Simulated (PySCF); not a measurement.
**C7H12OSi: density, localisation and related maps**

```xyz
21

O     2.9173   -0.2349   -1.0698
C     2.3532   -0.5808    0.1777
C     0.9162   -0.1477    0.3200
C     0.4544    0.4959    1.3927
Si   -1.3709    0.9321    1.4778
C    -1.8908    0.2217   -0.2044
C    -0.8670    0.7018   -1.2443
C     0.0134   -0.4911   -0.8283
C    -1.2747   -1.1793   -0.3389
H     2.8419    0.7187   -1.1855
H     2.4072   -1.6745    0.2209
H     2.9562   -0.1736    1.0026
H     1.1341    0.7292    2.2016
H    -2.0476    0.2457    2.5830
H    -1.5893    2.3827    1.5269
H    -2.9426    0.3202   -0.4697
H    -1.2274    0.5999   -2.2677
H    -0.4386    1.6953   -1.1102
H     0.5761   -0.9886   -1.6196
H    -1.1881   -1.7866    0.5616
H    -1.7421   -1.7691   -1.1270
```

Geometry: GFN2-xTB.

All numbers below come from PySCF 2.14.0, PBE0/pcSseg-1, SCF density, gas phase, non-relativistic.

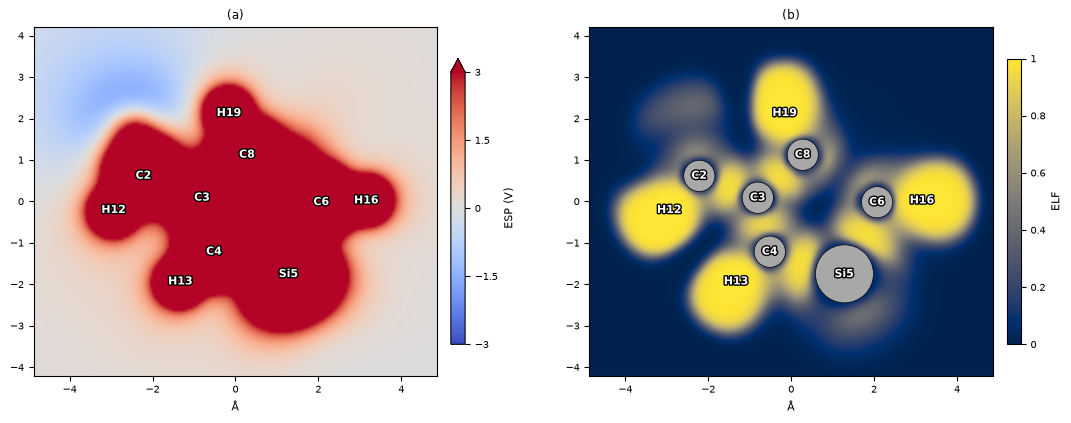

Figure 1. (a) molecular electrostatic potential; (b) ELF on the plane of atoms Si5, C6 and H16. Grey discs cover the atomic cores in the ELF map.

What does the map show?

The plane passes through C, Si and H nuclei. C–C (1.33 Å): the ELF peaks at about 0.90 between the atoms; a short, multiple covalent bond. C–Si (1.88 Å): the ELF peaks at about 0.95 between the atoms (localised, covalent bonding). C–C (1.50 Å): the ELF peaks at about 0.95 between the atoms (localised, covalent bonding). C–H (1.08 Å): the ELF climbs to about 1 towards the hydrogen, as it does in any bond to H; an ordinary covalent bond to hydrogen. In this plane, outside the dense part of the molecule, the potential is most negative (−1.4 V) near O1, which lies off the plane.

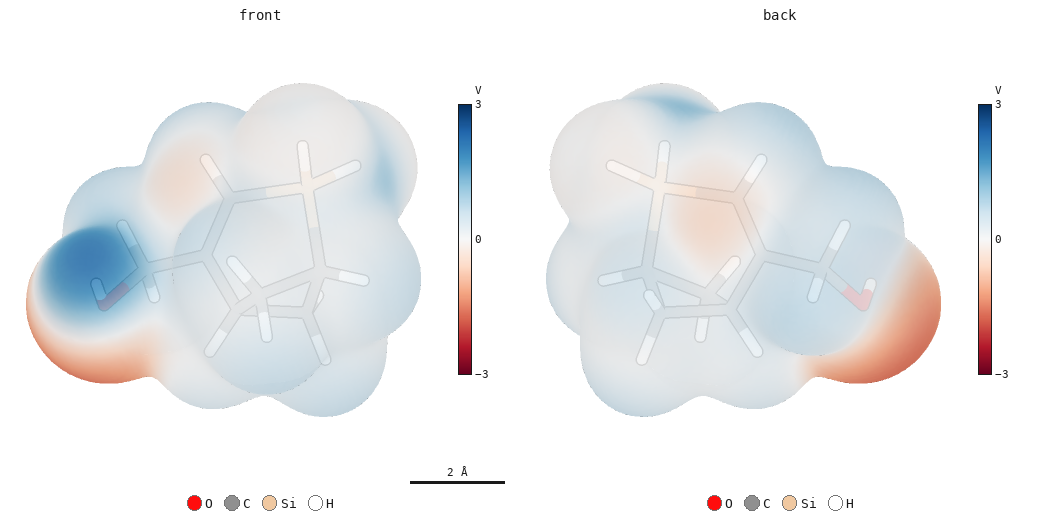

Figure 2. The electrostatic potential painted on the density surface at 0.002 e/bohr³, seen from the front and from behind; red is negative and blue positive.

Where is the surface potential most negative and most positive?

The most negative region (about −1.6 V) lies over O1, the most positive (about +2.1 V) over H10. O1 is a likely acceptor of a hydrogen bond.

How polar is the molecule by this calculation?

Its dipole moment is 0.75 D.

The PBE0/pcSseg-1 NMR shielding run behind this (21 atoms in its input) took 92 s (wall time) on one thread of Arm Neoverse N1, with a peak memory of 0.98 GiB. The host was shared, so the time is rough.
